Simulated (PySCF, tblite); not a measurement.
**C7H14AlFO: geometry, infrared bands and NMR shifts**

Wanted: the infrared bands and NMR shifts of C7H14AlFO (`C=C[C@H](F)[O+]([AlH3-])CC1CC1`), by calculation.

Programs: tblite 0.8.0 and PySCF 2.14.0, with density-fitted response routines of our own. Each step states its level of theory. These are calculated values for one molecule in the gas phase, unless marked as measured. Atoms count from 0, in the outputs and in this text.

## Step 1: The molecule as given

24 atoms, charge 0, multiplicity 1; geometry from: force field or distance geometry start.

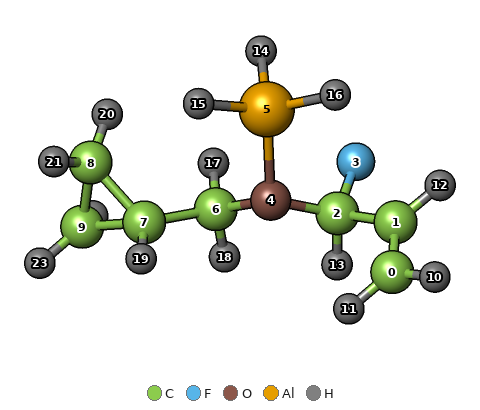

As it starts; carbon green, fluorine blue, oxygen brown, aluminium amber, hydrogen grey, atoms numbered.

## Step 2: Relaxing the molecule with GFN2-xTB

What the job is given:

```
{"job": {"kind": "relax", "xc": "GFN2-xTB", "basis": "xTB"}, "charge": 0, "multiplicity": 1}
C     -3.382700     0.912000    -0.414500
C     -2.970600    -0.345900    -0.467000
C     -1.567300    -0.698800    -0.929600
F     -1.422200    -2.068100    -0.990700
O     -0.576600    -0.076700    -0.110700
Al    -0.504600    -0.844200     1.612900
C      0.697700    -0.165700    -0.763900
C      1.666400     0.901400    -0.203400
C      2.803900     0.393600     0.672200
C      3.069200     0.804300    -0.761500
H     -4.398300     1.137000    -0.070100
H     -2.747500     1.728300    -0.716700
H     -3.641100    -1.145400    -0.136900
H     -1.520200    -0.319900    -1.983200
H      0.164300    -2.283600     1.535700
H      0.373400     0.089500     2.583800
H     -1.968300    -0.966500     2.230700
H      1.120900    -1.204400    -0.695300
H      0.616000     0.065600    -1.841200
H      1.311300     1.936400    -0.025100
H      2.837900    -0.692900     0.850300
H      3.148400     1.134800     1.426900
H      3.287200    -0.043700    -1.429800
H      3.591100     1.772700    -0.862400
```

Command:

```console
> OMP_NUM_THREADS=1 python probes_run.py task.json out
```

One launch serves the whole session: the jobs run in the order shown.

Log:

```text
step      E/eV     max force
  0    -869.13431    2.538
  1    -869.44366    1.878
  2    -869.71515    0.760
  3    -869.76895    0.631
  4    -869.85262    0.568
  5    -869.87328    0.527
  6    -869.88554    0.235
  7    -869.89603    0.184
  8    -869.90283    0.199
  9    -869.90877    0.179
 10    -869.91402    0.182
 11    -869.92110    0.171
 12    -869.92871    0.184
 13    -869.93505    0.149
 14    -869.93937    0.130
 15    -869.94215    0.121
 16    -869.94441    0.097
 17    -869.94664    0.096
 18    -869.94871    0.138
 19    -869.95082    0.147
 20    -869.95304    0.118
 21    -869.95538    0.116
 22    -869.95755    0.100
 23    -869.95936    0.093
 24    -869.96102    0.095
 25    -869.96293    0.090
 26    -869.96547    0.101
 27    -869.96853    0.133
 28    -869.97136    0.109
 29    -869.97343    0.087
 30    -869.97531    0.095
 31    -869.97787    0.131
 32    -869.98158    0.159
 33    -869.98630    0.150
 34    -869.99112    0.132
 35    -869.99537    0.135
 36    -869.99940    0.142
 37    -870.00395    0.149
 38    -870.00926    0.132
 39    -870.01497    0.135
 40    -870.02052    0.143
 41    -870.02546    0.139
 42    -870.02966    0.113
 43    -870.03264    0.123
 44    -870.03319    0.159
 45    -870.03628    0.113
 46    -870.03780    0.085
 47    -870.03982    0.076
 48    -870.04151    0.105
 49    -870.04333    0.095
 50    -870.04484    0.069
 51    -870.04618    0.076
 52    -870.04731    0.072
 53    -870.04837    0.094
 54    -870.04933    0.083
 55    -870.05018    0.069
 56    -870.05098    0.073
 57    -870.05188    0.072
 58    -870.05292    0.069
 59    -870.05399    0.069
 60    -870.05492    0.063
 61    -870.05565    0.052
 62    -870.05629    0.059
 63    -870.05690    0.053
 64    -870.05748    0.062
 65    -870.05807    0.066
 66    -870.05873    0.068
 67    -870.05953    0.066
 68    -870.06043    0.061
 69    -870.06130    0.079
 70    -870.06220    0.074
 71    -870.06319    0.063
 72    -870.06418    0.072
 73    -870.06519    0.070
 74    -870.06631    0.095
 75    -870.06769    0.092
 76    -870.06942    0.117
 77    -870.07156    0.125
 78    -870.07386    0.130
 79    -870.07636    0.196
 80    -870.07902    0.164
 81    -870.08255    0.139
 82    -870.08465    0.128
 83    -870.08769    0.153
 84    -870.09038    0.150
 85    -870.09344    0.159
 86    -870.09590    0.129
 87    -870.09865    0.109
 88    -870.10090    0.097
 89    -870.10258    0.080
 90    -870.10428    0.090
 91    -870.10577    0.086
 92    -870.10716    0.102
 93    -870.10844    0.080
 94    -870.10952    0.057
 95    -870.11030    0.052
 96    -870.11080    0.042
 97    -870.11123    0.043
 98    -870.11171    0.041
 99    -870.11227    0.056
100    -870.11291    0.052
101    -870.11362    0.052
102    -870.11432    0.066
103    -870.11515    0.074
104    -870.11626    0.077
105    -870.11779    0.093
106    -870.11961    0.095
107    -870.12146    0.090
108    -870.12318    0.101
109    -870.12487    0.090
110    -870.12619    0.130
111    -870.12851    0.103
112    -870.13118    0.108
113    -870.13419    0.107
114    -870.13576    0.087
115    -870.13784    0.086
116    -870.13818    0.171
117    -870.14194    0.127
118    -870.14344    0.102
119    -870.14724    0.092
120    -870.14917    0.126
121    -870.15311    0.144
122    -870.15705    0.146
123    -870.16183    0.114
124    -870.16477    0.097
125    -870.16657    0.134
126    -870.16844    0.098
127    -870.17051    0.080
128    -870.17349    0.085
129    -870.17522    0.096
130    -870.17734    0.084
131    -870.17884    0.079
132    -870.18011    0.061
133    -870.18129    0.081
134    -870.18236    0.066
135    -870.18339    0.076
136    -870.18450    0.068
137    -870.18577    0.077
138    -870.18709    0.067
139    -870.18826    0.056
140    -870.18912    0.053
141    -870.18974    0.044
142    -870.19023    0.045
143    -870.19063    0.038
144    -870.19100    0.034
145    -870.19138    0.036
146    -870.19182    0.042
147    -870.19235    0.047
148    -870.19292    0.044
149    -870.19348    0.049
150    -870.19400    0.045
151    -870.19451    0.042
152    -870.19505    0.047
153    -870.19567    0.051
154    -870.19640    0.053
155    -870.19725    0.059
156    -870.19823    0.062
157    -870.19925    0.097
158    -870.20046    0.081
159    -870.20192    0.078
160    -870.20409    0.108
161    -870.20660    0.121
162    -870.20991    0.124
163    -870.21167    0.200
164    -870.21694    0.103
165    -870.22138    0.123
166    -870.22500    0.242
167    -870.22853    0.147
168    -870.23215    0.129
169    -870.23907    0.302
170    -870.24176    0.166
171    -870.24469    0.260
172    -870.24861    0.165
173    -870.25232    0.147
174    -870.25567    0.135
175    -870.25834    0.129
176    -870.26086    0.128
177    -870.26304    0.191
178    -870.26702    0.123
179    -870.26986    0.105
180    -870.27561    0.126
181    -870.27790    0.114
182    -870.28191    0.127
183    -870.28347    0.331
184    -870.28718    0.120
185    -870.28914    0.110
186    -870.29158    0.089
187    -870.29365    0.121
188    -870.29699    0.123
189    -870.30061    0.145
190    -870.30418    0.109
191    -870.30583    0.184
192    -870.30811    0.087
193    -870.30929    0.078
194    -870.31063    0.075
195    -870.31192    0.084
196    -870.31304    0.063
197    -870.31386    0.063
198    -870.31448    0.065
199    -870.31506    0.057
200    -870.31570    0.067
201    -870.31623    0.044
202    -870.31665    0.061
203    -870.31699    0.049
204    -870.31728    0.047
205    -870.31757    0.042
206    -870.31788    0.041
207    -870.31824    0.042
208    -870.31851    0.043
209    -870.31883    0.041
210    -870.31908    0.040
211    -870.31928    0.037
212    -870.31948    0.040
213    -870.31973    0.041
214    -870.32006    0.045
215    -870.32050    0.059
216    -870.32101    0.061
217    -870.32152    0.053
218    -870.32196    0.050
219    -870.32228    0.038
220    -870.32257    0.043
221    -870.32288    0.039
222    -870.32327    0.047
223    -870.32358    0.046
224    -870.32392    0.040
225    -870.32426    0.033
226    -870.32455    0.033
227    -870.32480    0.038
228    -870.32501    0.032
229    -870.32522    0.035
230    -870.32542    0.032
231    -870.32562    0.025
232    -870.32579    0.030
233    -870.32593    0.024
234    -870.32604    0.018
235    -870.32611    0.018
236    -870.32618    0.016
237    -870.32624    0.013
238    -870.32629    0.016
239    -870.32633    0.015
240    -870.32636    0.013
241    -870.32639    0.008
```

The steps of the relaxation: (not every step is listed)

| step | energy from step 0 (eV) | largest force (eV/Å) |
| --- | --- | --- |
| 0 | 0.0000 | 2.5383 |
| 1 | -0.3093 | 1.8775 |
| 2 | -0.5808 | 0.7597 |
| 3 | -0.6346 | 0.6308 |
| 4 | -0.7183 | 0.5677 |
| 5 | -0.7390 | 0.5268 |
| 6 | -0.7512 | 0.2352 |
| 7 | -0.7617 | 0.1843 |
| 8 | -0.7685 | 0.1988 |
| 30 | -0.8410 | 0.0952 |
| 52 | -0.9130 | 0.0716 |
| 74 | -0.9320 | 0.0948 |
| 96 | -0.9765 | 0.0418 |
| 118 | -1.0091 | 0.1016 |
| 140 | -1.0548 | 0.0526 |
| 162 | -1.0756 | 0.1236 |
| 184 | -1.1529 | 0.1197 |
| 206 | -1.1836 | 0.0406 |
| 228 | -1.1907 | 0.0324 |
| 236 | -1.1919 | 0.0156 |
| 237 | -1.1919 | 0.0128 |
| 238 | -1.1920 | 0.0156 |
| 239 | -1.1920 | 0.0152 |
| 240 | -1.1920 | 0.0132 |
| 241 | -1.1921 | 0.0084 |

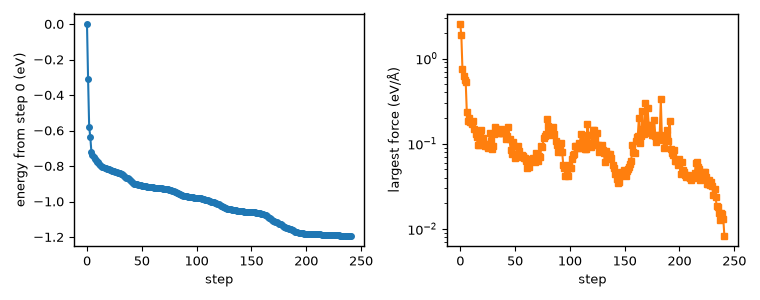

Energy and largest force along the relaxation.

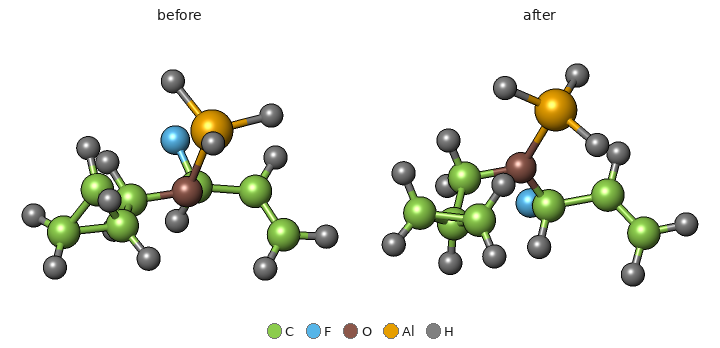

Before and after, at one scale.

Distances of close pairs at the start and the end, largest changes first:

| bond | before (Å) | after (Å) | change (Å) |
| --- | --- | --- | --- |
| C2–O4 | 1.428 | 1.385 | -0.043 |
| C6–C7 | 1.546 | 1.509 | -0.037 |
| C8–H21 | 1.112 | 1.079 | -0.034 |
| C6–H17 | 1.124 | 1.092 | -0.032 |
| Al5–H15 | 1.608 | 1.581 | -0.027 |
| O4–Al5 | 1.888 | 1.914 | +0.026 |
| C9–H23 | 1.105 | 1.079 | -0.025 |
| C7–H19 | 1.109 | 1.083 | -0.025 |

The final coordinates are the input of the step that follows.

## Step 3: Infrared spectrum with GFN2-xTB

What the job is given:

```
{"job": {"kind": "ir", "xc": "GFN2-xTB", "basis": "xTB"}, "charge": 0, "multiplicity": 1}
C     -3.176758     1.232727     0.170954
C     -2.518459     0.094673     0.058971
C     -1.337946    -0.074463    -0.843140
F     -1.717742    -0.798184    -1.963848
O     -0.329260    -0.784351    -0.213859
Al    -0.477146    -1.426986     1.583471
C      0.896152    -0.875460    -0.958541
C      1.645945     0.434228    -0.972918
C      1.914658     1.088575     0.352824
C      3.040558     0.481449    -0.416181
H     -4.039328     1.317845     0.807297
H     -2.879090     2.122414    -0.360441
H     -2.817736    -0.811501     0.569740
H     -0.973810     0.889873    -1.232625
H      1.006028    -1.927629     1.740421
H     -0.861965    -0.052127     2.262507
H     -1.591148    -2.528965     1.427277
H      1.469209    -1.636836    -0.425595
H      0.672458    -1.231376    -1.969020
H      1.432300     1.078688    -1.817257
H      1.559196     0.567507     1.233888
H      1.849162     2.163494     0.419332
H      3.467689    -0.438865    -0.050100
H      3.755298     1.135036    -0.892827
```

Log:

```text
mode    cm-1     km/mol
  1      40.3      2.81
  2      51.6      0.18
  3      69.6      0.89
  4      89.6      0.81
  5     111.4      0.86
  6     162.2      2.03
  7     218.4      4.07
  8     243.7      1.13
  9     259.3      2.26
 10     279.2      3.76
 11     297.0      1.52
 12     373.2      3.54
 13     383.9      2.76
 14     434.1      1.99
 15     497.2     31.28
 16     546.1     33.40
 17     577.9     13.73
 18     606.4      7.40
 19     665.5     10.32
 20     774.3    486.47
 21     791.2    273.79
 22     797.6     32.55
 23     818.2    617.82
 24     853.6     25.17
 25     875.6      5.42
 26     891.4      6.41
 27     901.4      9.52
 28     922.0     55.26
 29     960.6     94.27
 30     982.1     66.17
 31     995.4     44.81
 32    1000.1      9.70
 33    1041.2     13.23
 34    1075.7     55.46
 35    1080.0     13.39
 36    1083.6     40.01
 37    1094.5      0.92
 38    1135.1     15.99
 39    1149.6      0.40
 40    1167.6      6.93
 41    1219.3      5.42
 42    1236.2     22.67
 43    1253.3      1.23
 44    1282.3      5.07
 45    1296.3     18.45
 46    1319.7      3.18
 47    1372.3      0.81
 48    1400.5      4.92
 49    1427.2      0.51
 50    1436.6     12.58
 51    1482.1      1.17
 52    1619.4    364.40
 53    1644.7    462.66
 54    1654.9    129.83
 55    1704.9      0.26
 56    2872.2     38.02
 57    2954.7     16.97
 58    2976.7      1.09
 59    3040.0      8.16
 60    3043.5      0.54
 61    3047.2     29.27
 62    3094.0     22.69
 63    3098.9     11.28
 64    3099.6      8.45
 65    3115.0     39.71
 66    3145.3      9.24
```

Which atoms move in the most intense modes:

| cm⁻¹ | km/mol | atoms |
| --- | --- | --- |
| 774 | 486.5 | H16 41 %, H15 40 %, H14 11 % |
| 791 | 273.8 | H14 47 %, H15 41 % |
| 818 | 617.8 | H16 43 %, H14 35 %, H15 11 % |
| 961 | 94.3 | C2 43 %, F3 13 % |
| 982 | 66.2 | C6 25 %, O4 24 % |
| 1619 | 364.4 | H15 92 % |
| 1645 | 462.7 | H16 71 %, H14 24 % |
| 1655 | 129.8 | H14 70 %, H16 24 % |

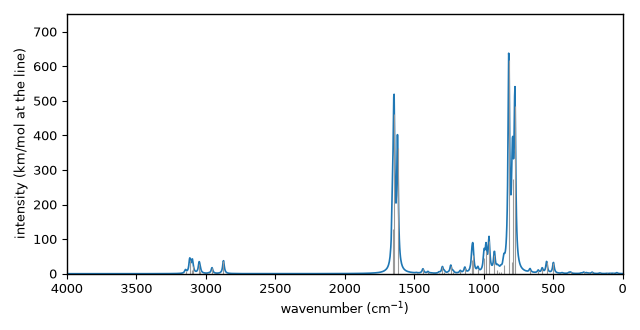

The infrared spectrum from these modes, unscaled. Lines are broadened to a width of 14 cm⁻¹ (Lorentzian).

## Step 4: NMR shieldings: PBE0/pcSseg-1

Same as in step 3 but for these lines:

```diff
@@ -1,2 +1,2 @@
-{"job": {"kind": "ir", "xc": "GFN2-xTB", "basis": "xTB"}, "charge": 0, "multiplicity": 1}
+{"job": {"kind": "nmr", "xc": "PBE0", "basis": "pcSseg-1"}, "charge": 0, "multiplicity": 1}
 C     -3.176758     1.232727     0.170954
```

Method: GIAO PBE0/pcSseg-1 NMR shielding, non-relativistic, gas phase.

Log:

```text
coarse grid: 20080 points
cycle   1  E = -691.7280080218  dE =  1.314e+00  |g| = 6.942e-01  |ddm| = 4.248e+00
cycle   2  E = -691.6830741343  dE =  4.493e-02  |g| = 9.034e-01  |ddm| = 1.019e+00
cycle   3  E = -691.8215199923  dE = -1.384e-01  |g| = 8.098e-02  |ddm| = 5.713e-01
cycle   4  E = -691.8224275682  dE = -9.076e-04  |g| = 4.217e-02  |ddm| = 8.840e-02
cycle   5  E = -691.8227972677  dE = -3.697e-04  |g| = 1.021e-02  |ddm| = 3.815e-02
cycle   6  E = -691.8228153073  dE = -1.804e-05  |g| = 4.641e-03  |ddm| = 9.836e-03
cycle   7  E = -691.8228204124  dE = -5.105e-06  |g| = 6.125e-04  |ddm| = 3.997e-03
final grid: 188368 points
cycle   8  E = -691.9008654722  dE = -6.783e-05  |g| = 1.236e-02  |ddm| = 4.582e-02
cycle   9  E = -691.9008430027  dE =  2.247e-05  |g| = 1.675e-02  |ddm| = 1.919e-02
cycle  10  E = -691.9008967804  dE = -5.378e-05  |g| = 1.542e-03  |ddm| = 1.091e-02
cycle  11  E = -691.9008972730  dE = -4.926e-07  |g| = 3.631e-04  |ddm| = 1.540e-03
cycle  12  E = -691.9008972950  dE = -2.192e-08  |g| = 1.706e-04  |ddm| = 3.982e-04
cycle  13  E = -691.9008973001  dE = -5.154e-09  |g| = 3.758e-05  |ddm| = 1.212e-04
cycle  14  E = -691.9008973004  dE = -2.865e-10  |g| = 1.223e-05  |ddm| = 3.951e-05
converged SCF energy = -691.9008973004

GIAO shielding tensors (ppm)
atom      isotropic    diamagn.    paramagn.     s11        s22        s33       span
  0 C       55.753     254.400    -198.647    -58.924     58.741    167.444    226.368
  1 C       45.498     260.751    -215.253    -72.799     54.992    154.299    227.098
  2 C       73.849     244.210    -170.361     57.811     74.499     89.236     31.424
  3 F      309.991     474.577    -164.586    202.935    351.499    375.540    172.604
  4 O      244.398     408.005    -163.607    214.527    256.610    262.058     47.531
  5 Al     409.631     797.663    -388.032    390.843    411.649    426.401     35.558
  6 C      109.079     244.857    -135.778     67.299    101.514    158.424     91.125
  7 C      176.103     253.320     -77.217    139.392    169.418    219.497     80.105
  8 C      181.007     249.575     -68.568    150.658    178.009    214.354     63.696
  9 C      174.856     258.097     -83.241    144.059    175.199    205.308     61.249
 10 H       25.762      27.969      -2.207     23.021     24.901     29.365      6.344
 11 H       25.877      31.979      -6.102     21.684     25.522     30.424      8.740
 12 H       24.107      31.797      -7.689     21.449     22.605     28.269      6.820
 13 H       25.686      34.498      -8.812     22.535     26.589     27.933      5.398
 14 H       27.796      31.991      -4.194     23.943     28.302     31.144      7.202
 15 H       27.150      32.398      -5.249     24.563     26.353     30.534      5.971
 16 H       27.186      31.340      -4.154     23.752     25.785     32.019      8.267
 17 H       27.549      32.257      -4.708     22.236     29.101     31.310      9.074
 18 H       26.664      30.480      -3.816     21.131     28.117     30.744      9.613
 19 H       30.464      33.038      -2.574     23.276     28.507     39.608     16.331
 20 H       30.319      32.507      -2.188     24.222     27.682     39.053     14.831
 21 H       31.005      31.456      -0.451     25.678     26.156     41.181     15.503
 22 H       31.011      32.142      -1.131     24.699     28.906     39.429     14.730
 23 H       30.774      30.350       0.424     24.775     26.177     41.372     16.597
```

Run time: 1.8 min. Hardware: 1 thread of Arm Neoverse N1, shared host; peak memory 1.2 GiB.

The references, computed at this level on geometries of the same kind, shield at (ppm): 1H TMS 31.72, 13C TMS 186.9, 19F CFCl3 170.9, 17O H2O 336.1, 27Al AlH4- 490.0. Their shielding less the atom's gives the shift. The references are single molecules in the gas phase, so shifts against H2O, NH3, PH3, H3PO4 or CFCl3 are not on the usual liquid scales and can be off by tens of ppm. Shifts against hydride references such as AlH4− lie on their own scale. Atoms listed in one row are averaged.

| atoms | environment | σ (ppm) | δ (ppm) |
| --- | --- | --- | --- |
| C1 | alkene CH | 45.5 | 141.4 |
| C0 | terminal =CH2 carbon | 55.8 | 131.2 |
| C2 | allylic sp3 CH bonded to F and O | 73.8 | 113.1 |
| C6 | sp3 CH2 bonded to O | 109.1 | 77.8 |
| C9 | three-membered-ring carbon | 174.9 | 12.1 |
| C7 | three-membered-ring carbon | 176.1 | 10.8 |
| C8 | three-membered-ring carbon | 181.0 | 5.9 |
| H12 | hydrogen on an alkene CH | 24.11 | 7.61 |
| H13 | hydrogen on an allylic sp3 CH bonded to F and O | 25.69 | 6.03 |
| H10 | hydrogen on a terminal =CH2 carbon | 25.76 | 5.95 |
| H11 | hydrogen on a terminal =CH2 carbon | 25.88 | 5.84 |
| H18 | hydrogen on an sp3 CH2 bonded to O | 26.66 | 5.05 |
| H14, H15, H16 | hydrogen on an aluminium bonded to O | 27.38 | 4.34 |
| H17 | hydrogen on an sp3 CH2 bonded to O | 27.55 | 4.17 |
| H20 | hydrogen on a three-membered-ring carbon | 30.32 | 1.40 |
| H19 | hydrogen on a three-membered-ring carbon | 30.46 | 1.25 |
| H23 | hydrogen on a three-membered-ring carbon | 30.77 | 0.94 |
| H21 | hydrogen on a three-membered-ring carbon | 31.00 | 0.71 |
| H22 | hydrogen on a three-membered-ring carbon | 31.01 | 0.71 |
| F3 | fluorine on an sp3 carbon | 310.0 | -139.0 |
| O4 | donor oxygen of a Lewis adduct | 244.4 | 91.7 |
| Al5 | aluminium bonded to O, 3 H | 409.6 | 80.3 |

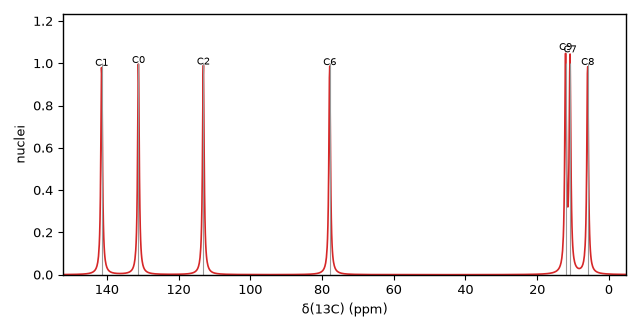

13C lines at the computed shifts, without couplings. Lines are broadened to a width of 0.54 ppm (Lorentzian).

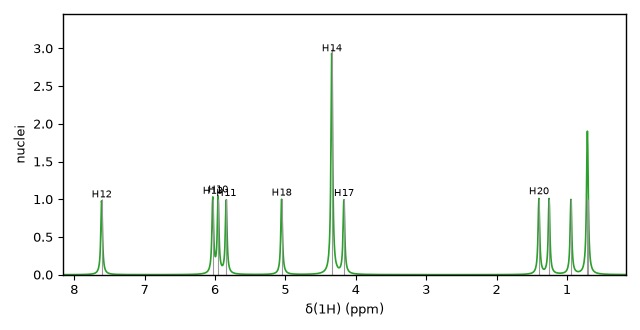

1H lines at the computed shifts, without couplings. Lines are broadened to a width of 0.03 ppm (Lorentzian).

Charges from the same density, by scheme (e):

| atoms | Mulliken | IAO | Hirshfeld | ESP fit |
| --- | --- | --- | --- | --- |
| C0 | -0.10 | -0.27 | -0.06 | -0.36 |
| C1 | -0.30 | -0.15 | -0.05 | -0.24 |
| C2 | 0.54 | 0.35 | 0.15 | 0.46 |
| F3 | -0.32 | -0.32 | -0.11 | -0.26 |
| O4 | -0.66 | -0.32 | -0.04 | -0.18 |
| Al5 | 0.73 | 0.46 | 0.30 | 0.69 |
| C6 | 0.15 | -0.07 | 0.03 | -0.31 |
| C7 | -0.38 | -0.17 | -0.05 | -0.03 |
| C8 | -0.20 | -0.28 | -0.08 | -0.13 |
| C9 | -0.17 | -0.28 | -0.08 | -0.39 |

Hirshfeld charges:

C0 -0.06; C1 -0.05; C2 0.15; F3 -0.11; O4 -0.04; Al5 0.30; C6 0.03; C7 -0.05; C8 -0.08; C9 -0.08; H10 0.06; H11 0.06; H12 0.05; H13 0.05; H14 -0.19; H15 -0.20; H16 -0.20; H17 0.06; H18 0.05; H19 0.05; H20 0.05; H21 0.05; H22 0.05; H23 0.05

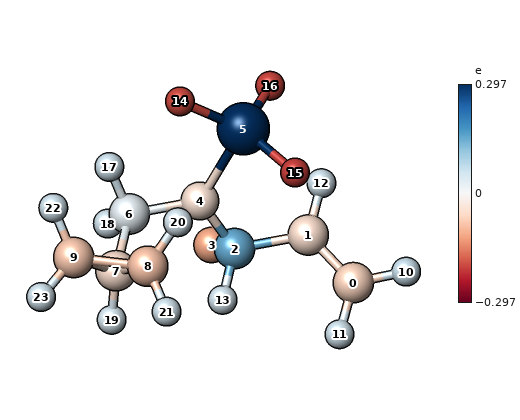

Hirshfeld charges, as colours on the atoms.

Mayer bond orders: C0–C1 1.97, C1–C2 1.03, C2–F3 0.89, C2–O4 0.85, O4–Al5 0.27, O4–C6 0.76, C6–C7 1.04, C7–C8 0.93, C8–C9 0.99, C9–C7 0.95.

Ring of atoms C7, C8, C9: NICS(0) -44.3, NICS(1) -8.4, NICS(1)zz -23.3 ppm (means of both faces).

In rings of three or four atoms NICS is ruled by the nearby σ bonds, so it says little on aromaticity.

## Step 5: Summary of results

```
                                                              quantity                                                                       value
                             strongest single infrared mode (GFN2-xTB)                                                        818 cm⁻¹, 618 km/mol
                                          zero-point energy (GFN2-xTB)                                                              116.0 kcal/mol
                                13C shifts against TMS (PBE0/pcSseg-1)                              141.4, 131.2, 113.1, 77.8, 12.1, 10.8, 5.9 ppm
1H shifts against TMS (PBE0/pcSseg-1, means over atoms taken as alike)  7.61, 6.03, 5.95, 5.84, 5.05, 4.34, 4.17, 1.40, 1.25, 0.94, 0.71, 0.71 ppm
                              19F shifts against CFCl3 (PBE0/pcSseg-1)                                                                  -139.0 ppm
                                17O shifts against H2O (PBE0/pcSseg-1)                                                                    91.7 ppm
                             27Al shifts against AlH4- (PBE0/pcSseg-1)                                                                    80.3 ppm
```

The optimisation took 241 steps and gained 1.192 eV; among the close pairs (by a distance rule), C2–O4 changed most, from 1.428 to 1.385 Å. No mode is imaginary among the 66: a minimum at this level. The strongest single mode, at 818 cm⁻¹, moves mainly H16 and H14. Unscaled tight-binding wavenumbers are off by several per cent, some by more. Its intensities can rank the bands wrongly. C1 (alkene CH) lies farthest downfield among carbon, at 141.4 ppm; an sp2 carbon of a C=C bond. H12 (hydrogen on an alkene CH) lies farthest downfield among hydrogen, at 7.61 ppm; olefinic region.
